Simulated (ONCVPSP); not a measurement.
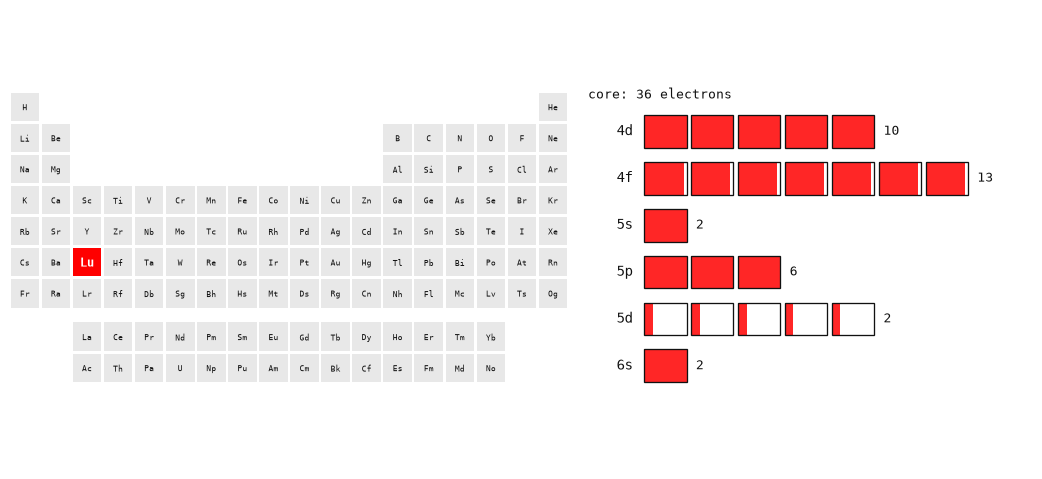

Fig. 1: Left, the place of lutetium in the periodic table; right, the valence shells of the reference configuration: a box for each of the 2l + 1 orbitals, shaded by the share of the shell that is filled, with the electron count at the right.

# Pseudopotential generation: Lu (part 1 of 2)

Lutetium (Lu, Z = 71), core [Kr], reference valence 4d10 4f13 5s2 5p6 5d2 6s2, valence charge 35. Computed at this level: ONCV potential, PBEsol, scalar-relativistic, made with ONCVPSP 4.0.1.

### Input
```
# ATOM AND REFERENCE CONFIGURATION
# atsym  z   nc   nv     iexc    psfile
  Lu 71.00    8    6  -116133      upf
#
#   n    l    f
    1    0    2.00
    2    0    2.00
    2    1    6.00
    3    0    2.00
    3    1    6.00
    3    2   10.00
    4    0    2.00
    4    1    6.00
    4    2   10.00
    4    3   13.00
    5    0    2.00
    5    1    6.00
    5    2    2.00
    6    0    2.00
#
# PSEUDOPOTENTIAL AND OPTIMIZATION
# lmax
    3
#
#   l,   rc,      ep,       ncon, nbas, qcut
    0    2.15    0.00    3    7    5.10
    1    1.65    0.00    4    8   10.40
    2    0.95    0.00    4    9   15.00
    3    0.60    0.00    5    9   19.80
#
# LOCAL POTENTIAL
# lloc, lpopt,  rc(5),   dvloc0
    4    2    0.55    0.00
#
# VANDERBILT-KLEINMAN-BYLANDER PROJECTORs
# l, nproj, debl
    0    2    1.40
    1    3    2.90
    2    2    2.00
    3    1    0.90
#
# MODEL CORE CHARGE
# icmod, fcfact, rcfact
    3    1.75    1.60
#
# LOG DERIVATIVE ANALYSIS
# epsh1, epsh2, depsh
   -9.00    5.00    0.04
#
# OUTPUT GRID
# rlmax, drl
    6.00    0.01
#
# TEST CONFIGURATIONS
# ncnf
    4
# nvcnf
#   n    l    f
    6
    4    2   10.00
    4    3   14.00
    5    0    2.00
    5    1    6.00
    5    2    1.00
    6    0    2.00
#
    6
    4    2   10.00
    4    3   14.00
    5    0    2.00
    5    1    6.00
    5    2    1.00
    6    0    1.00
#
    6
    4    2   10.00
    4    3   14.00
    5    0    2.00
    5    1    6.00
    5    2    1.00
    6    0    0.00
#
    6
    4    2   10.00
    4    3   14.00
    5    0    2.00
    5    1    6.00
    5    2    1.00
    6    0    1.50
#
```

Command:
```bash
oncvpsp.x < Lu.dat > Lu.out
```

### Output (extracts)
```
ONCVPSP  (Optimized Norm-Conservinng Vanderbilt PSeudopotential)
scalar-relativistic version 4.0.1

#   n    l    f        energy (Ha)
    1    0    2.00    -2.3236546E+03
    2    0    2.00    -3.9580187E+02
    2    1    6.00    -3.4825300E+02
    3    0    2.00    -8.9953332E+01
    3    1    6.00    -7.5687949E+01
    3    2   10.00    -5.8559431E+01
    4    0    2.00    -1.8145328E+01
    4    1    6.00    -1.3457735E+01
    4    2   10.00    -7.3454359E+00
    4    3   13.00    -6.1771293E-01
    5    0    2.00    -2.3960441E+00
    5    1    6.00    -1.2818174E+00
    5    2    2.00    -1.0394319E-01
    6    0    2.00    -1.8493708E-01

Reference configufation results
  iterations    34
  all-electron total energy (Ha)   -1.45584812D+04

Begin loop to  construct optimized pseudo wave functions
and semi-local pseudopoentials for all angular momenta

Calculating optimized projector #   1

 for l=   0

    Fraction of norm inside rc  0.983823
    Optimizing pswf for qcut=   5.10 a_B^-1,  ecut=  12.99 Ha
    Residual kinetic energy error=  2.86D-06 Ha

    Energy error per electron        Cutoff
         Ha          eV             Ha
         0.01000     0.27211        4.16
         0.00100     0.02721        5.43
         0.00010     0.00272        8.20
         0.00001     0.00027       11.48

Calculating optimized projector #   2

 for l=   0

    Fraction of norm inside rc  0.112344
    Optimizing pswf for qcut=   5.10 a_B^-1,  ecut=  12.99 Ha
    Residual kinetic energy error=  1.38D-05 Ha

    Energy error per electron        Cutoff
         Ha          eV             Ha
         0.01000     0.27211        3.34
         0.00100     0.02721        5.46
         0.00010     0.00272       10.64
         0.00001     0.00027       14.79

   Wellstate for l =  1  n =  7
     eigenvalue =   1.6182
     asymptotic potential =   2.1182
     half-point radius =  3.7603

   Wellstate for l =  1  n =  8
     eigenvalue =   4.5182
     asymptotic potential =   5.0182
     half-point radius =  3.2800

Calculating optimized projector #   1

 for l=   1

    Fraction of norm inside rc  0.758902
    Optimizing pswf for qcut=  10.40 a_B^-1,  ecut=  54.11 Ha
    Residual kinetic energy error=  1.59D-08 Ha

    Energy error per electron        Cutoff
         Ha          eV             Ha
         0.01000     0.27211       21.37
         0.00100     0.02721       28.86
         0.00010     0.00272       35.18
         0.00001     0.00027       40.43

Calculating optimized projector #   2

 for l=   1

    Fraction of norm inside rc  0.071440
    Optimizing pswf for qcut=  10.40 a_B^-1,  ecut=  54.11 Ha
    Residual kinetic energy error=  6.44D-09 Ha

    Energy error per electron        Cutoff
         Ha          eV             Ha
         0.01000     0.27211       19.18
         0.00100     0.02721       28.13
         0.00010     0.00272       35.23
         0.00001     0.00027       40.85

Calculating optimized projector #   3

 for l=   1

    Fraction of norm inside rc  0.084310
    Optimizing pswf for qcut=  10.40 a_B^-1,  ecut=  54.11 Ha
    Residual kinetic energy error=  2.14D-08 Ha

    Energy error per electron        Cutoff
         Ha          eV             Ha
         0.01000     0.27211       23.62
         0.00100     0.02721       32.05
         0.00010     0.00272       38.40
         0.00001     0.00027       43.65

Calculating optimized projector #   1

 for l=   2

    Fraction of norm inside rc  0.958055
    Optimizing pswf for qcut=  15.00 a_B^-1,  ecut= 112.51 Ha
    Residual kinetic energy error=  1.01D-04 Ha

    Energy error per electron        Cutoff
         Ha          eV             Ha
         0.01000     0.27211       88.48
         0.00100     0.02721      101.08
         0.00010     0.00272      112.44
         0.00001     0.00027      331.02

Calculating optimized projector #   2

 for l=   2

    Fraction of norm inside rc  0.032614
    Optimizing pswf for qcut=  15.00 a_B^-1,  ecut= 112.51 Ha
    Residual kinetic energy error=  3.53D-05 Ha

    Energy error per electron        Cutoff
         Ha          eV             Ha
         0.01000     0.27211       74.59
         0.00100     0.02721       92.58
         0.00010     0.00272      106.36
         0.00001     0.00027      150.95

Calculating optimized projector #   1

 for l=   3

    Fraction of norm inside rc  0.494022
    Optimizing pswf for qcut=  19.80 a_B^-1,  ecut= 196.08 Ha
    Residual kinetic energy error=  9.32D-02 Ha

    Energy error per electron        Cutoff
         Ha          eV             Ha
         0.01000     0.27211      740.91
         0.00100     0.02721      915.00
         0.00010     0.00272     1001.02
         0.00001     0.00027     1219.63

Construct Vanderbilt / Kleinmman-Bylander projectors

B matrix Hermiticity error, ll=   0
   1   2    2.4174E-04

  Orthonormal projector coefficients  2.6773E+01  1.3521E+00

B matrix Hermiticity error, ll=   1
   1   2   -3.6989E-04
   1   3    6.8711E-04
   2   3    1.9404E-04

  Orthonormal projector coefficients  2.6906E+01  3.2058E+00  2.7105E-01

B matrix Hermiticity error, ll=   2
   1   2    1.8368E-03

  Orthonormal projector coefficients -4.5200E+00 -3.7155E+00

Model core correction analysis
  based on d2Exc/dn_idn_j

d2excae - all-electron derivatives

   -3.230779D-02   -2.435183D-02   -6.843487D-03   -4.273472D-03
   -1.030256D-03   -5.596814D-04
   -2.435187D-02   -2.243922D-02   -1.176228D-02   -8.525191D-03
   -2.622602D-03   -9.317334D-04
   -6.843437D-03   -1.176211D-02   -2.665663D-02   -2.337842D-02
   -8.619376D-03   -1.574223D-03
   -4.273459D-03   -8.525063D-03   -2.337841D-02   -2.380061D-02
   -1.237094D-02   -2.857359D-03
   -1.030258D-03   -2.622553D-03   -8.619361D-03   -1.237085D-02
   -1.785737D-02   -1.567720D-02
   -5.596827D-04   -9.317057D-04   -1.574164D-03   -2.857118D-03
   -1.567329D-02   -2.502192D-02

d2excps - pseudofunction derivatives with no core correction

   -4.324651D-02   -3.434886D-02   -1.518114D-02   -4.574475D-03
   -1.347754D-03   -1.174621D-03
   -3.434897D-02   -3.074312D-02   -1.711120D-02   -9.096420D-03
   -3.047525D-03   -1.289923D-03
   -1.518123D-02   -1.711120D-02   -2.064587D-02   -1.989280D-02
   -7.500509D-03   -1.333347D-03
   -4.574470D-03   -9.096285D-03   -1.989255D-02   -2.466149D-02
   -1.245518D-02   -2.627620D-03
   -1.347763D-03   -3.047480D-03   -7.500417D-03   -1.245511D-02
   -1.791571D-02   -1.563930D-02
   -1.174631D-03   -1.289899D-03   -1.333263D-03   -2.627374D-03
   -1.563539D-02   -2.499656D-02

rms 2nd derivative error    4.252709E-03

rmatch, rhocmatch    0.3363  259.5229

Teter function model core charge with specified parameters

d2excps - pseudofunction derivatives with core correction

   -3.953043D-02   -3.078617D-02   -1.417141D-02   -4.541909D-03
   -1.189787D-03   -1.080757D-03
   -3.078628D-02   -2.719138D-02   -1.609120D-02   -9.067148D-03
   -2.889365D-03   -1.194734D-03
   -1.417146D-02   -1.609115D-02   -2.046403D-02   -1.988805D-02
   -7.452068D-03   -1.316643D-03
   -4.541903D-03   -9.067013D-03   -1.988780D-02   -2.466269D-02
   -1.245371D-02   -2.627110D-03
   -1.189792D-03   -2.889318D-03   -7.451977D-03   -1.245363D-02
   -1.790860D-02   -1.563478D-02
   -1.080765D-03   -1.194708D-03   -1.316573D-03   -2.626864D-03
   -1.563087D-02   -2.499504D-02

rms 2nd derivative error    3.207975E-03

Pseudoatom total energy -697.123198

Diagnostic tests using Vanderbilt-Kleinman-Bylander pseudopotentials
  1 or more projectors used as specified by nproj input data

   l    rcore       rmatch      e in        delta e   norm test  slope test

   0   2.1609610   2.2265725  -2.3960441   0.0000062   1.0002167   1.0002011
   0   2.1609610   2.2265725  -0.1849371   0.0000067   1.0000461   0.9999799

   1   1.6509648   1.7010916  -1.2818174  -0.0000032   1.0001447   1.0001634
   1   1.6509648   1.7010916   1.6181826  -0.0000294   1.0004255   1.0004255
   1   1.6509648   1.7010916   4.5181826   0.0002349   1.0004013   1.0004013

   2   0.9521899   0.9811005  -7.3454359  -0.0001141   1.0006555   1.0006763
   2   0.9521899   0.9811005  -0.1039432   0.0000676   1.0003085   1.0002918

   3   0.6007296   0.6189691  -0.6177129   0.0009457   1.0001110   0.9997640

 Testing for bound ghosts
   n   l    E NL Schr. Eq   E Basis Diag.   E Cutoff

       0                      -12.627257     41.00  WARNING - GHOST(-)
   1   0       -2.396038       -2.395538     41.00
   2   0       -0.184930       -0.168988     41.00

   2   1       -1.281821       -1.281731    145.10

   3   2       -7.345550       -7.345544    491.60
   4   2       -0.103876        0.199626    491.60

   4   3       -0.616767       -0.540344   1074.82

 Testing for highly-localized positive-energy ghosts
       l    <radius>/rc     E Basis Diag.   E Cutoff

       1        0.193840        2.294683    145.10  WARNING - GHOST(+)

Test configuration 0

   n   l     f        eae           eps        diff
   1   0  2.0000-2323.65459858
   2   0  2.0000 -395.80186606
   2   1  6.0000 -348.25300385
   3   0  2.0000  -89.95333151
   3   1  6.0000  -75.68794869
   3   2 10.0000  -58.55943079
   4   0  2.0000  -18.14532833
   4   1  6.0000  -13.45773510
   4   2 10.0000   -7.34543588   -7.34554995   -1.14D-04
   4   3 13.0000   -0.61771293   -0.61676723    9.46D-04
   5   0  2.0000   -2.39604411   -2.39603790    6.21D-06
   5   1  6.0000   -1.28181736   -1.28182053   -3.17D-06
   5   2  2.0000   -0.10394319   -0.10387557    6.76D-05
   6   0  2.0000   -0.18493708   -0.18493034    6.74D-06

    Total energies and differences
      AE_ref= -1.45584812D+04  AE_tst= -1.45584812D+04  dif=  0.00D+00
      PS_ref= -6.97123198D+02  PS_tst= -6.97123198D+02  dif= -1.36D-12
      PSP excitation error=  1.36D-12

Test configuration 1

   n   l     f        eae           eps        diff
   1   0  2.0000-2323.37821153
   2   0  2.0000 -395.50421633
   2   1  6.0000 -347.95844999
   3   0  2.0000  -89.62158821
   3   1  6.0000  -75.35679894
   3   2 10.0000  -58.23165170
   4   0  2.0000  -17.83003700
   4   1  6.0000  -13.14935638
   4   2 10.0000   -7.04716163   -7.05019377   -3.03D-03
   4   3 14.0000   -0.35470226   -0.35575814   -1.06D-03
   5   0  2.0000   -2.24485892   -2.22132739    2.35D-02
   5   1  6.0000   -1.16418454   -1.16899701   -4.81D-03
   5   2  1.0000   -0.06496523   -0.06555422   -5.89D-04
   6   0  2.0000   -0.17183639   -0.17105866    7.78D-04

    Total energies and differences
      AE_ref= -1.45584812D+04  AE_tst= -1.45588829D+04  dif= -4.02D-01
      PS_ref= -6.97123198D+02  PS_tst= -6.97522878D+02  dif= -4.00D-01
      PSP excitation error= -1.98D-03

Test configuration 2

   n   l     f        eae           eps        diff
   1   0  2.0000-2323.62724347
   2   0  2.0000 -395.75189771
   2   1  6.0000 -348.20620746
   3   0  2.0000  -89.86888019
   3   1  6.0000  -75.60409935
   3   2 10.0000  -58.47893326
   4   0  2.0000  -18.07745598
   4   1  6.0000  -13.39680415
   4   2 10.0000   -7.29459369   -7.29823622   -3.64D-03
   4   3 14.0000   -0.60206808   -0.60341340   -1.35D-03
   5   0  2.0000   -2.49260225   -2.46873872    2.39D-02
   5   1  6.0000   -1.41190637   -1.41601407   -4.11D-03
   5   2  1.0000   -0.29042168   -0.29052454   -1.03D-04
   6   0  1.0000   -0.37586691   -0.37451252    1.35D-03

    Total energies and differences
      AE_ref= -1.45584812D+04  AE_tst= -1.45586113D+04  dif= -1.30D-01
      PS_ref= -6.97123198D+02  PS_tst= -6.97252261D+02  dif= -1.29D-01
      PSP excitation error= -1.00D-03

Test configuration 3

   n   l     f        eae           eps        diff
   1   0  2.0000-2323.92213374
   2   0  2.0000 -396.04477677
   2   1  6.0000 -348.49921769
   3   0  2.0000  -90.16069655
   3   1  6.0000  -75.89593389
   3   2 10.0000  -58.77080778
   4   0  2.0000  -18.36963001
   4   1  6.0000  -13.68909105
   4   2 10.0000   -7.58696013   -7.59191276   -4.95D-03
   4   3 14.0000   -0.89430801   -0.89644290   -2.13D-03
   5   0  2.0000   -2.78577317   -2.76137141    2.44D-02
   5   1  6.0000   -1.70358191   -1.70680882   -3.23D-03
   5   2  1.0000   -0.55172754   -0.55109840    6.29D-04

    Total energies and differences
      AE_ref= -1.45584812D+04  AE_tst= -1.45581254D+04  dif=  3.56D-01
      PS_ref= -6.97123198D+02  PS_tst= -6.96767964D+02  dif=  3.55D-01
      PSP excitation error=  5.82D-04

Test configuration 4

   n   l     f        eae           eps        diff
   1   0  2.0000-2323.49598722
   2   0  2.0000 -395.62138750
   2   1  6.0000 -348.07565271
   3   0  2.0000  -89.73864620
   3   1  6.0000  -75.47385996
   3   2 10.0000  -58.34869573
   4   0  2.0000  -17.94713304
   4   1  6.0000  -13.26645683
   4   2 10.0000   -7.16424265   -7.16752713   -3.28D-03
   4   3 14.0000   -0.47175483   -0.47292315   -1.17D-03
   5   0  2.0000   -2.36203160   -2.33837610    2.37D-02
   5   1  6.0000   -1.28149618   -1.28599221   -4.50D-03
   5   2  1.0000   -0.17224107   -0.17262699   -3.86D-04
   6   0  1.5000   -0.27057416   -0.26953829    1.04D-03

    Total energies and differences
      AE_ref= -1.45584812D+04  AE_tst= -1.45587726D+04  dif= -2.91D-01
      PS_ref= -6.97123198D+02  PS_tst= -6.97413061D+02  dif= -2.90D-01
      PSP excitation error= -1.56D-03
```

(Continued in part 2.) Outcome of the run: generated, with a ghost state.

Cost: the ONCVPSP run behind this took 8.6 s on one thread (processor not recorded).
